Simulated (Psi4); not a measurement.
**Interaction calculation, with input and output: C4H4S2 (part 1 of 2)**

- system: C4H4S2
- method: SVWN-RPA/def2-TZVP, RKS (Psi4 1.11)

The geometry comes from this level: GFN2-xTB.

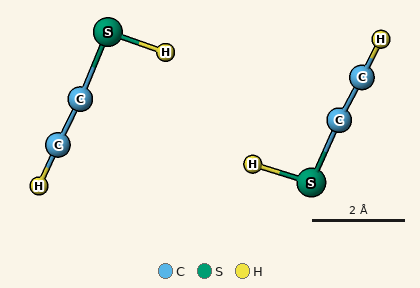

Fig. 1: The input geometry (ball-and-stick view, seen at an oblique angle).

**Summary**

- outcome: converged
- basis functions: 222
- hardware: 1 thread of AMD EPYC (Zen 3), 192 GiB of memory available, shared host
- wall time: 29 s
- peak memory: 0.63 GiB

**Input (job.inp)**
```
memory 1600 mb

molecule mol {
  0 1
  C     -1.535180    -1.897580     0.378270
  C     -0.338390    -1.807740     0.425990
  S      1.353770    -1.782970     0.479370
  H     -2.582740    -1.953970     0.357730
  H      1.441430    -0.446090     0.479100
  --
  0 1
  C      1.940590     3.774860    -0.996260
  C      0.744670     3.707130    -0.907950
  S     -0.940240     3.708250    -0.739400
  H      2.982600     3.815880    -1.112630
  H     -1.065060     2.386850    -0.919130
  symmetry c1
  no_reorient
  no_com
}


E = energy('svwn/def2-TZVP', bsse_type='nocp')
print_variables()
```

Launched with:
```bash
psi4 -i job.inp -o job.out -n 1
```

**The program's output**
```
Psi4 1.11 release

  //>>>>>>>>>>>>>>>>>>>>>>>>>>>>>>>>>>>//
  //   ManyBody Setup: N-Body Levels 2 //
  //<<<<<<<<<<<<<<<<<<<<<<<<<<<<<<<<<<<//

    Model chemistry "(auto)" (§A):          3
        Number of 1-body computations:      2 (nocp: 2, cp: 0, vmfc_compute: 0)
        Number of 2-body computations:      1 (nocp: 1, cp: 0, vmfc_compute: 0)

    -----------------------------------------------------------------------
                               Psi4 1.11 release

    h
    h
    h

    -----------------------------------------------------------------------

    Memory:     1.5 GiB
    Threads:    1
                ecpint, einsums, f̶o̶r̶t̶e̶, gauxc, gcp, g̶d̶m̶a̶, geometric, g̶p̶u̶_̶d̶f̶c̶c̶,
                i̶n̶t̶e̶g̶r̶a̶t̶o̶r̶x̶x̶, i̶p̶i̶, libefp, m̶d̶i̶, m̶p̶2̶d̶, m̶r̶c̶c̶, ooo,
                o̶p̶e̶n̶f̶e̶r̶m̶i̶o̶n̶p̶s̶i̶4̶, pcmsolver, p̶s̶i̶4̶f̶o̶c̶k̶c̶i̶, p̶s̶i̶x̶a̶s̶,
                p̶y̶e̶i̶n̶s̶u̶m̶s̶, r̶e̶s̶p̶, s̶i̶m̶i̶n̶t̶, s̶n̶s̶m̶p̶2̶,
                v̶2̶r̶d̶m̶_̶c̶a̶s̶s̶c̶f̶

   => Loading Basis Set <=

    Name: DEF2-TZVP
    Role: ORBITAL
    Keyword: BASIS

         ---------------------------------------------------------
                                   SCF
                              RKS Reference
                        1 Threads,   1525 MiB Core
         ---------------------------------------------------------

  ==> Geometry <==

    Molecular point group: c1
    Full point group: C1

    Geometry (in Bohr), charge = 0, multiplicity = 1:

       Center              X                  Y                   Z               Mass
    ------------   -----------------  -----------------  -----------------  -----------------
         C           -2.901069753280    -3.585906501146     0.714826701477    12.000000000000
         C           -0.639464423594    -3.416133506035     0.805004432184    12.000000000000
         S            2.558254536861    -3.369324989908     0.905878012761    31.972071174400
         H           -4.880671253265    -3.692468157361     0.676011726860     1.007825032230
         H            2.723907929019    -0.842987927305     0.905367786707     1.007825032230

  Running in c1 symmetry.

  Rotational constants: A =      0.19164  B =      0.08069  C =      0.05682 [cm^-1]
  Rotational constants: A =   5745.08511  B =   2419.16446  C =   1703.39972 [MHz]
  Nuclear repulsion =   78.826355144749797

  Charge       = 0
  Multiplicity = 1
  Electrons    = 30
  Nalpha       = 15
  Nbeta        = 15

  ==> Algorithm <==

  SCF Algorithm Type is DF.
  DIIS enabled.
  MOM disabled.
  Fractional occupation disabled.
  Guess Type is SAD.
  Energy threshold   = 1.00e-06
  Density threshold  = 1.00e-06
  Integral threshold = 1.00e-12

  ==> Primary Basis <==

  Basis Set: DEF2-TZVP
    Blend: DEF2-TZVP
    Number of shells: 43
    Number of basis functions: 111
    Number of Cartesian functions: 126
    Spherical Harmonics?: true
    Max angular momentum: 3

  ==> DFT Potential <==

   => LibXC <=

    Version 7.1.2

   => Composite Functional: SVWN <=

    Slater exchange
    Vosko, Wilk & Nusair (VWN5_RPA)

    Deriv               =              1
    GGA                 =          FALSE
    Meta                =          FALSE

    Exchange Hybrid     =          FALSE
    MP2 Hybrid          =          FALSE

   => Exchange Functionals <=

    1.0000         XC_LDA_X

   => Correlation Functionals <=

    1.0000   XC_LDA_C_VWN_RPA

   => LibXC Density Thresholds  <==

    XC_LDA_C_VWN_RPA:  1.00E-15
    XC_LDA_X:  1.00E-15

   => Molecular Quadrature <=

    Radial Scheme          =       TREUTLER
    Pruning Scheme         =           NONE
    Nuclear Scheme         =       TREUTLER

    Blocking Scheme        =         OCTREE
    BS radius alpha        =              1
    Pruning alpha          =              1
    Radial Points          =             75
    Spherical Points       =            302
    Total Points           =         107952
    Total Blocks           =            859
    Max Points             =            256
    Max Functions          =            110
    Weights Tolerance      =       1.00E-15

   => Loading Basis Set <=

    Name: (DEF2-TZVP AUX)
    Role: JKFIT
    Keyword: DF_BASIS_SCF

  ==> Integral Setup <==

  DFHelper Memory: AOs need 0.032 GiB; user supplied 1.045 GiB.
  SCF_SUBTYPE=INCORE selected. In-core MEM_DF algorithm will be used.
  Using in-core AOs.

  ==> MemDFJK: Density-Fitted J/K Matrices <==

    J tasked:                   Yes
    K tasked:                    No
    wK tasked:                   No
    Memory [MiB]:              1070
    Algorithm:                 Core
    Schwarz Cutoff:           1E-12
    Mask sparsity (%):       1.2499
    Fitting Condition:        1E-10

   => Auxiliary Basis Set <=

  Basis Set: (DEF2-TZVP AUX)
    Blend: DEF2-UNIVERSAL-JKFIT
    Number of shells: 100
    Number of basis functions: 314
    Number of Cartesian functions: 373
    Spherical Harmonics?: true
    Max angular momentum: 4

  Cached 100.0% of DFT collocation blocks in 0.072 [GiB].

  Minimum eigenvalue in the overlap matrix is 2.3891258185E-05.
  Reciprocal condition number of the overlap matrix is 4.0700195857E-06.
    Using symmetric orthogonalization.

  ==> Pre-Iterations <==

  SCF Guess: Superposition of Atomic Densities via on-the-fly atomic UHF (no occupation information).

   -------------------------
    Irrep   Nso     Nmo
   -------------------------
     A        111     111
   -------------------------
    Total     111     111
   -------------------------

  ==> Iterations <==

                           Total Energy        Delta E     RMS |[F,P]|

   @DF-RKS iter SAD:  -473.70802568569673   -4.73708e+02   0.00000e+00
   @DF-RKS iter   1:  -473.59696281974783    1.11063e-01   8.76166e-03 DIIS/ADIIS
   @DF-RKS iter   2:  -470.62893840497725    2.96802e+00   1.73876e-02 DIIS/ADIIS
   @DF-RKS iter   3:  -473.97938474872961   -3.35045e+00   3.48059e-03 DIIS/ADIIS
   @DF-RKS iter   4:  -474.01632031491482   -3.69356e-02   2.90224e-03 DIIS/ADIIS
   @DF-RKS iter   5:  -474.03989990633818   -2.35796e-02   2.35848e-03 DIIS/ADIIS
   @DF-RKS iter   6:  -474.07264138326957   -3.27415e-02   3.13738e-04 DIIS/ADIIS
   @DF-RKS iter   7:  -474.07333144087636   -6.90058e-04   5.27443e-05 DIIS
   @DF-RKS iter   8:  -474.07334965578548   -1.82149e-05   2.48791e-05 DIIS
   @DF-RKS iter   9:  -474.07335434942667   -4.69364e-06   1.65705e-06 DIIS
   @DF-RKS iter  10:  -474.07335436790009   -1.84734e-08   5.22940e-07 DIIS
  Energy and wave function converged.

  ==> Post-Iterations <==

   Electrons on quadrature grid:
      Ntotal   =   30.0000083501 ; deviation = 8.350e-06

    Orbital Energies [Eh]
    ---------------------

    Doubly Occupied:

       1A    -87.765522     2A     -9.834796     3A     -9.806836
       4A     -7.691966     5A     -5.748334     6A     -5.743980
       7A     -5.736964     8A     -0.763940     9A     -0.676957
      10A     -0.511982    11A     -0.462522    12A     -0.389266
      13A     -0.332895    14A     -0.283984    15A     -0.237964

    Virtual:

      16A     -0.069404    17A     -0.023749    18A     -0.022863
      19A     -0.015622    20A      0.049646    21A      0.086349
      22A      0.147410    23A      0.155130    24A      0.176004
      25A      0.186289    26A      0.189525    27A      0.227952
      28A      0.237432    29A      0.284693    30A      0.299733
      31A      0.315094    32A      0.337106    33A      0.371277
      34A      0.392125    35A      0.410502    36A      0.506122
      37A      0.521472    38A      0.536013    39A      0.573716
      40A      0.661030    41A      0.746878    42A      0.800608
      43A      0.810689    44A      0.822273    45A      0.829698
      46A      0.847452    47A      0.954418    48A      1.125943
      49A      1.140727    50A      1.195124    51A      1.260722
      52A      1.298383    53A      1.317867    54A      1.336500
      55A      1.346238    56A      1.354296    57A      1.394722
      58A      1.424883    59A      1.433056    60A      1.461025
      61A      1.516458    62A      1.521000    63A      1.591695
      64A      1.605415    65A      1.665474    66A      1.685991
      67A      1.733936    68A      1.827896    69A      1.920835
      70A      2.032818    71A      2.043258    72A      2.061409
      73A      2.176321    74A      2.356406    75A      2.371949
      76A      2.388978    77A      2.411369    78A      2.426046
      79A      2.440108    80A      2.471393    81A      2.502800
      82A      2.525975    83A      2.673115    84A      2.799015
      85A      2.810403    86A      2.821463    87A      2.832155
      88A      2.835972    89A      2.840972    90A      2.876125
      91A      2.908181    92A      2.965568    93A      2.974706
      94A      3.008835    95A      3.059321    96A      3.399531
      97A      3.546867    98A      3.570068    99A      3.739813
     100A      3.759778   101A      4.226631   102A      4.583984
     103A      4.602170   104A      4.669136   105A      5.185567
     106A      8.632857   107A      8.727012   108A      9.163881
     109A     19.844889   110A     22.237454   111A     22.706236

    Final Occupation by Irrep:
              A
    DOCC [    15 ]
    NA   [    15 ]
    NB   [    15 ]

  @DF-RKS Final Energy:  -474.07335436790009

   => Energetics <=

    Nuclear Repulsion Energy =             78.8263551447497974
    One-Electron Energy =                -809.3963955053151267
    Two-Electron Energy =                 292.1658398684592157
    DFT Exchange-Correlation Energy =     -35.6691538757939171
    Empirical Dispersion Energy =           0.0000000000000000
    VV10 Nonlocal Energy =                  0.0000000000000000
    Total Energy =                       -474.0733543679000945

Computation Completed

Properties will be evaluated at   0.000000,   0.000000,   0.000000 [a0]

Properties computed using the SCF density matrix

 Multipole Moments:

 ------------------------------------------------------------------------------------
     Multipole            Electronic (a.u.)      Nuclear  (a.u.)        Total (a.u.)
 ------------------------------------------------------------------------------------

 L = 1.  Multiply by 2.5417464519 to convert [e a0] to [Debye]
 Dipole X            :        -17.5184065           17.5321042            0.0136977
 Dipole Y            :        100.8146946         -100.4568960            0.3577987
 Dipole Z            :        -25.1886921           25.1944145            0.0057224
 Magnitude           :                                                    0.3581065

 ------------------------------------------------------------------------------------

	total time  =          6 seconds =       0.10 minutes

    Psi4 run time: 0:00:05.34

    -----------------------------------------------------------------------
                               Psi4 1.11 release

    h
    h
    h

    -----------------------------------------------------------------------

    Memory:     1.5 GiB
    Threads:    1
                ecpint, einsums, f̶o̶r̶t̶e̶, gauxc, gcp, g̶d̶m̶a̶, geometric, g̶p̶u̶_̶d̶f̶c̶c̶,
                i̶n̶t̶e̶g̶r̶a̶t̶o̶r̶x̶x̶, i̶p̶i̶, libefp, m̶d̶i̶, m̶p̶2̶d̶, m̶r̶c̶c̶, ooo,
                o̶p̶e̶n̶f̶e̶r̶m̶i̶o̶n̶p̶s̶i̶4̶, pcmsolver, p̶s̶i̶4̶f̶o̶c̶k̶c̶i̶, p̶s̶i̶x̶a̶s̶,
                p̶y̶e̶i̶n̶s̶u̶m̶s̶, r̶e̶s̶p̶, s̶i̶m̶i̶n̶t̶, s̶n̶s̶m̶p̶2̶,
                v̶2̶r̶d̶m̶_̶c̶a̶s̶s̶c̶f̶

  ==> Geometry <==

    Molecular point group: c1
    Full point group: C1

    Geometry (in Bohr), charge = 0, multiplicity = 1:

       Center              X                  Y                   Z               Mass
    ------------   -----------------  -----------------  -----------------  -----------------
         C            3.667183621802     7.133451561946    -1.882658549749    12.000000000000
         C            1.407222353845     7.005460411469    -1.715776835609    12.000000000000
         S           -1.776796092200     7.007576904729    -1.397263497164    31.972071174400
         H            5.636297141791     7.210968127612    -2.102565978968     1.007825032230
         H           -2.012671707180     4.510492802549    -1.736903973692     1.007825032230

  Running in c1 symmetry.

  Rotational constants: A =      0.18640  B =      0.02013  C =      0.01818 [cm^-1]
  Rotational constants: A =   5588.08253  B =    603.53805  C =    544.96840 [MHz]
  Nuclear repulsion =   78.827209230427499

  Charge       = 0
  Multiplicity = 1
  Electrons    = 30
  Nalpha       = 15
  Nbeta        = 15

   => Molecular Quadrature <=

    Radial Scheme          =       TREUTLER
    Pruning Scheme         =           NONE
    Nuclear Scheme         =       TREUTLER

    Blocking Scheme        =         OCTREE
    BS radius alpha        =              1
    Pruning alpha          =              1
    Radial Points          =             75
    Spherical Points       =            302
    Total Points           =         107959
    Total Blocks           =            871
    Max Points             =            256
    Max Functions          =            110
    Weights Tolerance      =       1.00E-15

   => Auxiliary Basis Set <=

  Basis Set: (DEF2-TZVP AUX)
    Blend: DEF2-UNIVERSAL-JKFIT
    Number of shells: 100
    Number of basis functions: 314
    Number of Cartesian functions: 373
    Spherical Harmonics?: true
    Max angular momentum: 4

  Cached 100.0% of DFT collocation blocks in 0.072 [GiB].

  Minimum eigenvalue in the overlap matrix is 2.4088880746E-05.
  Reciprocal condition number of the overlap matrix is 4.1033979843E-06.
    Using symmetric orthogonalization.

  ==> Iterations <==

                           Total Energy        Delta E     RMS |[F,P]|
```
